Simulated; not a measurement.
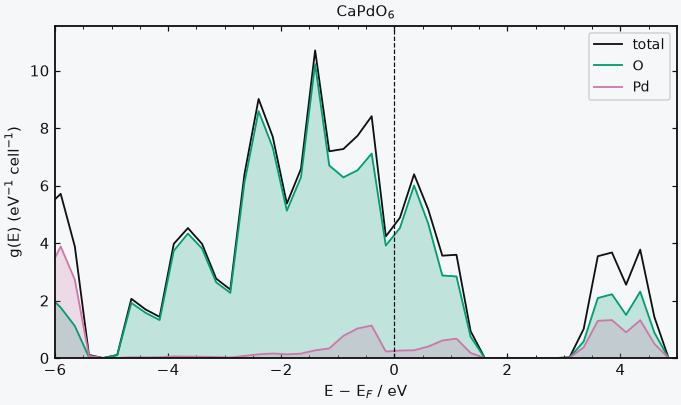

Density of states. Energies are counted from the Fermi level. The partial curves are projected on Löwdin-orthogonalised atomic shells.

Calculation on CaPdO6, space group R-3 (No. 148), 8 atoms in the cell.

Method: DFT with PBE, PAW plane waves, spin-orbit coupling, 5×4×5 k mesh.

What is the density of states at the Fermi level?

Answer. It is a metal. The density of states at the Fermi level is about 4.6 per eV and cell (mean within 0.25 eV), or 0.57 per atom.

What carries the states at the Fermi level?

Answer. By projected weight, the states within 0.3 eV of the Fermi level are O almost alone.

The run is magnetic, with a net spin moment of 5.9 μB a cell, so time reversal doesn't pair the spinor levels. The structure was built from a prototype or by substitution, so it need not be a known phase. The atoms aren't at rest in this cell (largest force 2.0 eV/Å), so the relaxed material can differ. The cell is at 32 GPa in this functional.

Time and hardware: the run behind this (8 atoms in its input) took 52 s of wall time on 4 threads (processor not recorded). The program was a development build.
